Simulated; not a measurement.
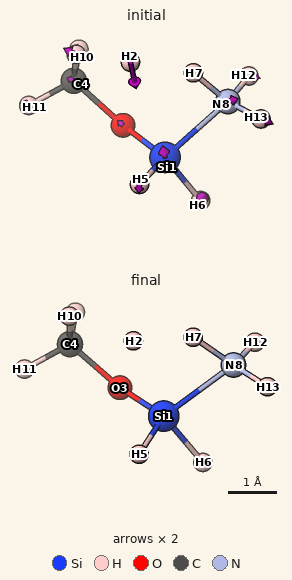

The structure of CH₉NOSi before (top) and after (bottom) a saddle-point search, at one scale. The purple arrows give the displacements, 2 times their true length.

A ball-and-stick model, seen at a tilt.

All numbers below come from an electronic-structure code, RKS PBE0-D4/def2-SVP.

The input:
```yaml
crystal:
  periodic: [false, false, false]
  atoms:
    - {symbol: Si, position_ang: [-0.423900, -0.866000, 0.570900]}
    - {symbol: H, position_ang: [1.457800, 0.925900, 0.663500]}
    - {symbol: O, position_ang: [-1.214100, 0.210900, -0.295800]}
    - {symbol: C, position_ang: [-1.080400, 1.603900, -0.436200]}
    - {symbol: H, position_ang: [-0.114300, -0.696900, 1.970200]}
    - {symbol: H, position_ang: [-1.232600, -2.034100, 0.238200]}
    - {symbol: H, position_ang: [1.631700, -0.316600, 0.043600]}
    - {symbol: N, position_ang: [1.209000, -1.280200, -0.241200]}
    - {symbol: H, position_ang: [-1.262600, 1.859400, -1.480000]}
    - {symbol: H, position_ang: [-0.077300, 1.911000, -0.137100]}
    - {symbol: H, position_ang: [-1.816800, 2.098500, 0.197400]}
    - {symbol: H, position_ang: [1.181700, -1.371200, -1.250900]}
    - {symbol: H, position_ang: [1.741700, -2.044500, 0.157400]}
basis:
  gaussian: {orbitals: def2-SVP}
hamiltonian: {xc: pbe0, dispersion: d4}
saddle:
  max_steps: 4
  mode_guess:
    - [-0.0489, -0.2999, -0.1085]
    - [0.1611, -0.0539, -0.1767]
    - [0.1679, -0.0557, -0.0241]
    - [0.0896, -0.0381, 0.0181]
    - [0.1173, 0.0816, -0.1451]
    - [-0.2275, -0.1415, 0.1059]
    - [-0.4449, 0.5780, 0.2920]
    - [-0.0513, -0.0400, 0.0276]
    - [0.0074, -0.0083, 0.0376]
    - [0.0828, 0.0314, -0.0596]
    - [0.1050, -0.0611, 0.0672]
    - [0.0514, 0.0652, 0.0291]
    - [-0.0097, -0.0578, -0.0635]
```

Command:
```bash
dft run in.yaml --threads 4 --pin off --events-out ev --progress --plain --max-ram 9574MiB
```

Question: What changed between the two?

Answer: The relaxation stopped without meeting its thresholds, so the last structure isn't shown to be converged. The input was poor on purpose: too few steps. The energy falls by 9.44 kcal/mol in 3 geometry steps. The largest force component goes from 1.6 to 0.6 eV/Å. The largest move after the best rigid fit is that of H2, 0.41 Å. By element the largest moves are H 0.41 Å, Si 0.17 Å, N 0.13 Å, C 0.09 Å, O 0.09 Å. Among the contacts that change: Si1–H2 2.600 → 2.031 Å, H7–N8 1.090 → 1.151 Å, Si1–O3 1.592 → 1.644 Å, Si1–H5 1.443 → 1.494 Å. Bond angles that change, for instance: H5–Si1–H6 115.7° → 103.5°, Si1–N8–H7 91.7° → 80.5°, H7–N8–H13 111.1° → 120.4°. The run took 12 s on 4 threads of Arm Neoverse V2, with other jobs on the host.
